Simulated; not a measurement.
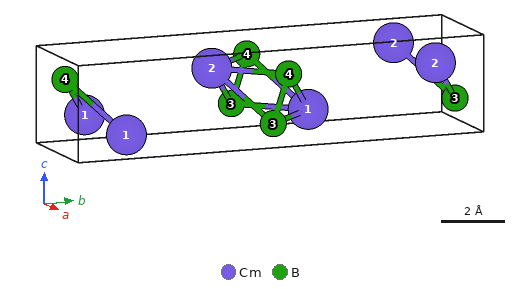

*The starting structure (ball-and-stick view of the cell 2 times as large as that of the calculation, set on its symmetry axes, seen slightly off an axis; atoms are numbered from 1 in the order of the input).*

Near neighbours in the crystal (not all of them lie inside the picture): Cm has 6 B at 2.66 to 2.80 Å; B has 2 B at 1.68 Å and 6 Cm at 2.66 to 2.80 Å.

## CmB: geometry relaxation (part 1 of 3)

- system: CmB (Cmcm, 4 atoms in the cell)
- method: DFT PBE+U, scalar-relativistic, plane waves, PAW, Ueff = 2 eV on Cm f, spin-polarised

The structure was built on a prototype by a generator; it need not be a known phase. It belongs to a series of runs on one base structure; here: volume 20.418 Å³/atom. Figures and captions count atoms from 1; the log counts them from 0 in places.

**Input file**
```yaml
crystal:
  lattice:
    - [1.8191380295, -7.039859548, 0.0]
    - [1.8191380295, 7.039859548, 0.0]
    - [0.0, 0.0, 3.1886538507]
  atoms:
    - { symbol: Cm, position: [0.881167869, 0.118832131, 0.25], spin: 7.44 }
    - { symbol: Cm, position: [0.118832131, 0.881167869, 0.75], spin: 7.44 }
    - { symbol: B, position: [0.5188537747, 0.4811462253, 0.25] }
    - { symbol: B, position: [0.4811462253, 0.5188537747, 0.75] }
basis:
  ecutwfc: 420
  ecutrho_ratio: 4
kpoints:
  mp_grid: { grid: [6, 6, 6] }
hamiltonian:
  xc: pbe
  hubbard:
    sites:
      - { species: Cm, l: f, u_eff: 2.0, starting_ns: start.occupation_matrices }
    ns_hold: { iters: 6 }
scf:
  occupations: { method: gaussian, width: 0.05 }
  lower_state_search: "off"
output:
  forces: true
  stress: true
  eigenvalues: true
  populations: true
magnetization:
  spin_polarized: true
relax:
  f_tol: 0.04
  max_steps: 40
  cell: { stress_tol: 0.4, fix: [volume] }
```

Run as:
```bash
dft run input.yaml --threads 2 --pin off --max-ram 3072MiB --backend cpu --events-out ev --progress --plain --runs-dir out
```

**Log**
```
Cm: projections on atomic orbitals take those of the free atom [Xe 4f14 5d10] 5f7 6s2 6p6 6d1 7s2, of charge +0.00 (hamiltonian.pseudopotentials.projection_atoms); the dataset's partial waves leave at most 1.5e-4 of an orbital's norm unspanned inside its sphere
B: projections on atomic orbitals take those of the free atom [He] 2s2 2p1, of charge +0.00 (hamiltonian.pseudopotentials.projection_atoms); the dataset's partial waves leave at most 3.0e-9 of an orbital's norm unspanned inside its sphere
hamiltonian.hubbard.sites[].starting_ns: atoms 0, 1 take their starting occupation matrices from start.occupation_matrices, whose run converged (SHA-256 )
Engine: dft, aarch64-unknown-linux-gnu
Pseudopotentials: kind: paw
Pseudopotential: Cm, paw, valence charge 18, recommended cutoff 420 eV (normal), Cm.paw
Pseudopotential: B, paw, valence charge 3, recommended cutoff 420 eV (normal), B.paw
Functional definition: PBE
  parameter kappa = 0.804
  parameter beta = 0.06672455060314922
  exchange = pbe_x(kappa = kappa, mu = beta*pi^2/3)
  correlation = pbe_c(beta = beta)
Crystal: 4 atoms, lattice volume = 81.671 Å³
Basis set: ecut = 420 eV, 1579 PW (Γ), exchange–correlation on 100×100×48 points (8 copies of the dense FFT grid, shifted against one another)
Bands: 35, of which v1, the nominal top of the filled ones, is band 21 counted from 1 (20 counted from 0)
Symmetry: 8 space group operations
Space group: Cmcm (ITA 63), of the structure as read, at distance tolerance 4.3e-5 Å
Magnetic group: BNS 63.457 (UNI 555), of the structure as read, at distance tolerance 4.3e-5 Å
k-points: 52 of 216
Non-local potential: Cm, projectors of the file, l = 0: 3, l = 1: 2, l = 2: 2, l = 3: 3
Non-local potential: B, projectors of the file, l = 0: 2, l = 1: 2, l = 2: 1
PAW form: soft (Blöchl's): semilocal exchange-correlation on the pseudo side does not see the compensation charge
PAW one-centre angular grid: Cm, 590 points (default); XC on 64 Gauss nodes
PAW one-centre angular grid: B, 110 points (default); XC on 64 Gauss nodes
Initial density: superposition of atomic densities (chi_scale 0.1, normalization cell)
Starting moments: Σ|m| = 14.88 μB on 2 of 4 sites
Initial wavefunctions: pseudopotential atomic-orbital guess
Functional: x = pbe(κ = 0.804, μ = 0.2195149727645171), c = pbe(β = 0.06672455060314922)
SCF iter   1: F=—  HF=-32703.657672 eV  |F-HF|=—  |Δ(HF+E_count)|=         —  Δρ=1.50e-1 (↑1.14e-1 ↓1.50e-1)  dr2=3.06e1  dr2_m=1.19e1  M=14.500 μB ∫|m|=14.783 μB  β_m=1.00  ethr=3.10e-3  ⟨swp⟩=5.8  Hψ=14197  notcnv=0  defer=9
preconditioner: auto → Kerker (q_TF=auto, 2.442 Å⁻¹)  [metal: Δε(μ)=0.022 eV  Ē_g=11.925 eV  σ=0.050 eV  W_gap=0.24  n_scr=18 (ndim 8)  ℏωp=25.3 eV  f_vac=0.000  D(μ)=1.54/eV (n_scr^D=8)]
spin=Collinear: Kerker preconditioning applied to the charge; magnetization (m = ρ↑ − ρ↓) channel mixes plain (no charge-response kernel on spin).
SCF iter   2: F=—  HF=-32696.503718 eV  |F-HF|=—  |Δ(HF+E_count)|=    7.15e0  Δρ=3.51e-2 (↑2.75e-2 ↓3.51e-2)  dr2=1.58e1  dr2_m=1.42e-1  M=14.454 μB ∫|m|=14.768 μB  β_m=1.00  ethr=3.10e-3  ⟨swp⟩=2.2  Hψ=7831  notcnv=0  defer=300
SCF iter   3: F=—  HF=-32697.163740 eV  |F-HF|=—  |Δ(HF+E_count)|=   6.60e-1  Δρ=1.06e-2 (↑1.06e-2 ↓9.37e-3)  dr2=9.23e-1  dr2_m=5.69e-3  M=14.584 μB ∫|m|=14.802 μB  β_m=1.00  ethr=3.10e-3  ⟨swp⟩=3.0  Hψ=7575  notcnv=0  defer=302
SCF iter   4: F=—  HF=-32698.913081 eV  |F-HF|=—  |Δ(HF+E_count)|=    1.75e0  Δρ=5.65e-3 (↑5.65e-3 ↓5.21e-3)  dr2=1.38e-1  dr2_m=2.28e-3  M=14.639 μB ∫|m|=14.853 μB  β_m=1.00  ethr=2.20e-3  ⟨swp⟩=2.6  Hψ=7037  notcnv=0  defer=303
SCF iter   5: F=—  HF=-32699.923881 eV  |F-HF|=—  |Δ(HF+E_count)|=    1.01e0  Δρ=2.77e-3 (↑2.77e-3 ↓2.37e-3)  dr2=2.12e-2  dr2_m=7.20e-4  M=14.710 μB ∫|m|=14.912 μB  β_m=1.00  ethr=3.28e-4  ⟨swp⟩=2.5  Hψ=6908  notcnv=0  defer=303
SCF iter   6: F=—  HF=-32700.436722 eV  |F-HF|=—  |Δ(HF+E_count)|=   5.13e-1  Δρ=1.11e-3 (↑9.07e-4 ↓1.11e-3)  dr2=1.76e-3  dr2_m=2.66e-4  M=14.768 μB ∫|m|=14.955 μB  β_m=0.30  ethr=5.04e-5  ⟨swp⟩=2.0  Hψ=6612  notcnv=0  defer=303
Mixer restart at iter 6: flushing history
spin-set hold released at iteration 6 (site moments contracting): the magnetisation degrees of freedom join the quasi-Newton model from the next iteration; the mixer history was flushed
SCF iter   7: F=—  HF=-32700.670569 eV  |F-HF|=—  |Δ(HF+E_count)|=   2.34e-1  Δρ=9.36e-4 (↑7.87e-4 ↓9.36e-4)  dr2=1.14e-3  dr2_m=2.17e-4  M=14.781 μB ∫|m|=14.964 μB  β_m=0.30  ethr=4.20e-6  ⟨swp⟩=2.0  Hψ=5964  notcnv=0  defer=303
Mixer restart at iter 7: flushing history
SCF iter   8: F=—  HF=-32700.895795 eV  |F-HF|=—  |Δ(HF+E_count)|=         —  Δρ=5.56e-4 (↑3.33e-4 ↓5.56e-4)  dr2=2.14e-4  dr2_m=9.62e-5  M=14.813 μB ∫|m|=14.988 μB  β_m=0.30  ethr=2.72e-6  ⟨swp⟩=3.0  Hψ=6891  notcnv=0  defer=303
SCF iter   9: F=—  HF=-32700.895818 eV  |F-HF|=—  |Δ(HF+E_count)|=   2.26e-5  Δρ=4.16e-4 (↑3.07e-4 ↓4.16e-4)  dr2=1.26e-4  dr2_m=7.22e-5  M=14.817 μB ∫|m|=14.991 μB  β_m=0.58  ethr=5.11e-7  ⟨swp⟩=2.5  Hψ=5318  notcnv=0  defer=302
SCF iter  10: F=—  HF=-32700.895991 eV  |F-HF|=—  |Δ(HF+E_count)|=   1.73e-4  Δρ=1.62e-4 (↑1.51e-4 ↓1.62e-4)  dr2=3.79e-5  dr2_m=1.13e-5  M=14.829 μB ∫|m|=14.999 μB  β_m=0.72  ethr=3.01e-7  ⟨swp⟩=2.2  Hψ=5437  notcnv=0  defer=302
SCF iter  11: F=—  HF=-32700.896031 eV  |F-HF|=—  |Δ(HF+E_count)|=   4.06e-5  Δρ=5.15e-5 (↑4.82e-5 ↓5.15e-5)  dr2=3.68e-6  dr2_m=1.33e-6  M=14.837 μB ∫|m|=15.004 μB  β_m=0.86  ethr=9.03e-8  ⟨swp⟩=2.0  Hψ=5470  notcnv=0  defer=302
SCF iter  12: F=—  HF=-32700.896038 eV  |F-HF|=—  |Δ(HF+E_count)|=   6.81e-6  Δρ=1.79e-5 (↑1.64e-5 ↓1.79e-5)  dr2=5.89e-7  dr2_m=1.37e-7  M=14.839 μB ∫|m|=15.006 μB  β_m=0.93  ethr=8.76e-9  ⟨swp⟩=2.1  Hψ=5468  notcnv=0  defer=302
iter 13 did not close the SCF: its close was put off until two iterations running show no level that it waits for move by more than its bar (scf_convergence_deferred on its scf_iter line)
SCF iter  13: F=-32700.896039 eV  HF=-32700.896039 eV  |F-HF|=8.65e-9  |Δ(HF+E_count)|=   8.77e-7  Δρ=4.67e-6 (↑4.67e-6 ↓3.57e-6)  dr2=3.73e-8  dr2_m=3.67e-9  M=14.841 μB ∫|m|=15.007 μB  β_m=0.97  ethr=2.38e-10  ⟨swp⟩=9.5  Hψ=17946  notcnv=0
iter 14 did not close the SCF: its close was put off until two iterations running show no level that it waits for move by more than its bar (scf_convergence_deferred on its scf_iter line)
SCF iter  14: F=-32700.896039 eV  HF=-32700.896039 eV  |F-HF|=8.08e-10  |Δ(HF+E_count)|=   3.10e-8  Δρ=1.23e-6 (↑6.33e-7 ↓1.23e-6)  dr2=3.56e-9  dr2_m=2.52e-10  M=14.841 μB ∫|m|=15.007 μB  β_m=0.98  ethr=8.89e-11  ⟨swp⟩=2.0  Hψ=9944  notcnv=0
SCF iter  15: F=-32700.896039 eV  HF=-32700.896039 eV  |F-HF|=6.55e-11  |Δ(HF+E_count)|=   2.64e-9  Δρ=3.64e-7 (↑2.72e-7 ↓3.64e-7)  dr2=3.87e-10  dr2_m=1.92e-11  M=14.841 μB ∫|m|=15.007 μB  ethr=8.48e-12  ⟨swp⟩=1.1  Hψ=9068  notcnv=0
SCF 1 converged in 15 iterations: F = -32700.896039 eV  dr2 = 3.87e-10
  greatest PAW one-centre occupation: 0.995 electrons in one spin orbital (limit 2), on the Cm atom at site 1 (counted from 0), in its partial waves of l = 0
relax step   1: F+E_penalty+E_count = -32700.89603919 eV  Δ(F+E_penalty+E_count) = +0.000e0 eV  max|allowed force component| = 3.321e-1 eV/Å  Δτ_max = 0.0000 Å  P = -0.726 GPa  Ω = 81.671 Å³  fix = [volume]  reactions: volume -0.726 GPa  (15 SCF iters, dr2 threshold 1.00e-7 eV, accepted)
Basis set: ecut = 420 eV, 1583 PW (Γ), exchange–correlation on 100×100×48 points (8 copies of the dense FFT grid, shifted against one another)
Initial density: handed on by an earlier stage of this run
Starting moments: Σ|m| = 14.88 μB on 2 of 4 sites; this step starts from the density that it was given
Initial wavefunctions: those handed on with the density
iter 1 solved again at ethr=2.75e-3 eV; its pass at ethr=3.10e-3 eV (dr2=1.16e0 eV) is discarded
SCF iter   1: F=—  HF=-32698.521599 eV  |F-HF|=—  |Δ(HF+E_count)|=         —  Δρ=6.97e-2 (↑5.94e-2 ↓6.97e-2)  dr2=1.16e0  dr2_m=3.07e0  M=15.061 μB ∫|m|=15.229 μB  β_m=0.30  ethr=2.75e-3  ⟨swp⟩=1.0  Hψ=18957  notcnv=0
preconditioner: auto → Kerker (q_TF=auto, 2.442 Å⁻¹)  [metal: Δε(μ)=0.012 eV  Ē_g=11.655 eV  σ=0.050 eV  W_gap=0.14  n_scr=18 (ndim 8)  ℏωp=25.3 eV  f_vac=0.000  D(μ)=3.09/eV (n_scr^D=18)]
spin=Collinear: Kerker preconditioning applied to the charge; magnetization (m = ρ↑ − ρ↓) channel mixes plain (no charge-response kernel on spin).
SCF iter   2: F=—  HF=-32699.691644 eV  |F-HF|=—  |Δ(HF+E_count)|=    1.17e0  Δρ=5.06e-2 (↑4.36e-2 ↓5.06e-2)  dr2=6.39e-1  dr2_m=1.64e0  M=15.059 μB ∫|m|=15.225 μB  β_m=0.65  ethr=2.75e-3  ⟨swp⟩=2.1  Hψ=5593  notcnv=0
SCF iter   3: F=—  HF=-32700.787067 eV  |F-HF|=—  |Δ(HF+E_count)|=    1.10e0  Δρ=1.63e-3 (↑1.63e-3 ↓1.43e-3)  dr2=1.10e-2  dr2_m=6.10e-4  M=15.020 μB ∫|m|=15.178 μB  β_m=0.65  ethr=1.52e-3  ⟨swp⟩=2.5  Hψ=7395  notcnv=0  defer=17
SCF iter   4: F=—  HF=-32700.784379 eV  |F-HF|=—  |Δ(HF+E_count)|=   2.69e-3  Δρ=7.92e-4 (↑6.19e-4 ↓7.92e-4)  dr2=3.93e-3  dr2_m=8.89e-5  M=15.014 μB ∫|m|=15.172 μB  β_m=0.74  ethr=2.62e-5  ⟨swp⟩=2.0  Hψ=7101  notcnv=0  defer=140
SCF iter   5: F=—  HF=-32700.784130 eV  |F-HF|=—  |Δ(HF+E_count)|=   2.50e-4  Δρ=3.56e-4 (↑2.53e-4 ↓3.56e-4)  dr2=9.86e-4  dr2_m=1.19e-5  M=15.007 μB ∫|m|=15.165 μB  β_m=0.87  ethr=9.37e-6  ⟨swp⟩=1.5  Hψ=3706  notcnv=0  defer=140
SCF iter   6: F=—  HF=-32700.784034 eV  |F-HF|=—  |Δ(HF+E_count)|=   9.62e-5  Δρ=8.03e-5 (↑5.92e-5 ↓8.03e-5)  dr2=4.69e-5  dr2_m=5.17e-7  M=15.002 μB ∫|m|=15.161 μB  β_m=0.93  ethr=2.35e-6  ⟨swp⟩=2.3  Hψ=4522  notcnv=0  defer=140
SCF iter   7: F=—  HF=-32700.784031 eV  |F-HF|=—  |Δ(HF+E_count)|=   2.71e-6  Δρ=1.93e-5 (↑1.88e-5 ↓1.93e-5)  dr2=1.45e-6  dr2_m=7.12e-8  M=15.001 μB ∫|m|=15.159 μB  β_m=0.93  ethr=1.12e-7  ⟨swp⟩=2.4  Hψ=4928  notcnv=0  defer=140
Mixer restart at iter 7: flushing history
SCF iter   8: F=—  HF=-32700.784049 eV  |F-HF|=—  |Δ(HF+E_count)|=         —  Δρ=1.77e-5 (↑1.77e-5 ↓1.65e-5)  dr2=7.90e-7  dr2_m=6.52e-8  M=15.001 μB ∫|m|=15.159 μB  β_m=0.93  ethr=3.44e-9  ⟨swp⟩=1.4  Hψ=3639  notcnv=0  defer=140
SCF iter   9: F=—  HF=-32700.784206 eV  |F-HF|=—  |Δ(HF+E_count)|=   1.56e-4  Δρ=2.88e-5 (↑1.28e-5 ↓2.88e-5)  dr2=8.16e-7  dr2_m=2.80e-7  M=15.002 μB ∫|m|=15.160 μB  β_m=0.97  ethr=1.88e-9  ⟨swp⟩=2.2  Hψ=4896  notcnv=0  defer=140
iter 10 did not close the SCF: its close was put off until two iterations running show no level that it waits for move by more than its bar (scf_convergence_deferred on its scf_iter line)
SCF iter  10: F=-32700.784207 eV  HF=-32700.784207 eV  |F-HF|=9.68e-8  |Δ(HF+E_count)|=   1.07e-6  Δρ=8.40e-6 (↑8.40e-6 ↓5.03e-6)  dr2=1.31e-7  dr2_m=2.18e-8  M=15.002 μB ∫|m|=15.161 μB  β_m=0.98  ethr=9.52e-10  ⟨swp⟩=6.4  Hψ=14906  notcnv=0
iter 11 did not close the SCF: its close was put off until two iterations running show no level that it waits for move by more than its bar (scf_convergence_deferred on its scf_iter line)
SCF iter  11: F=-32700.784207 eV  HF=-32700.784207 eV  |F-HF|=6.62e-8  |Δ(HF+E_count)|=   2.08e-8  Δρ=5.09e-6 (↑5.09e-6 ↓2.24e-6)  dr2=5.40e-8  dr2_m=3.51e-9  M=15.002 μB ∫|m|=15.161 μB  β_m=0.82  ethr=3.13e-10  ⟨swp⟩=2.2  Hψ=10522  notcnv=0
SCF iter  12: F=-32700.784207 eV  HF=-32700.784207 eV  |F-HF|=5.18e-9  |Δ(HF+E_count)|=   2.06e-8  Δρ=1.36e-6 (↑1.08e-6 ↓1.36e-6)  dr2=1.03e-8  dr2_m=2.91e-10  M=15.002 μB ∫|m|=15.161 μB  ethr=1.29e-10  ⟨swp⟩=1.3  Hψ=9563  notcnv=0
SCF 2 converged in 12 iterations: F = -32700.784207 eV  dr2 = 1.03e-8
relax step   2: F+E_penalty+E_count = -32700.78420674 eV  Δ(F+E_penalty+E_count) = +1.118e-1 eV  max|allowed force component| = 8.493e-1 eV/Å  Δτ_max = 0.1950 Å  P = -5.050 GPa  Ω = 81.671 Å³  fix = [volume]  (12 SCF iters, dr2 threshold 4.00e-7 eV, rejected (line search))
Basis set: ecut = 420 eV, 1587 PW (Γ), exchange–correlation on 100×100×48 points (8 copies of the dense FFT grid, shifted against one another)
iter 1 solved again at ethr=1.13e-3 eV; its pass at ethr=3.10e-3 eV (dr2=4.75e-1 eV) is discarded
```

Run time: the PBE+U fixed-volume relaxation behind this (4 atoms in its input) took 91 s (wall time) on 2 threads of Arm Neoverse V1, with a peak memory of 0.66 GiB. The host was shared, so the time is rough. The program was a development build.
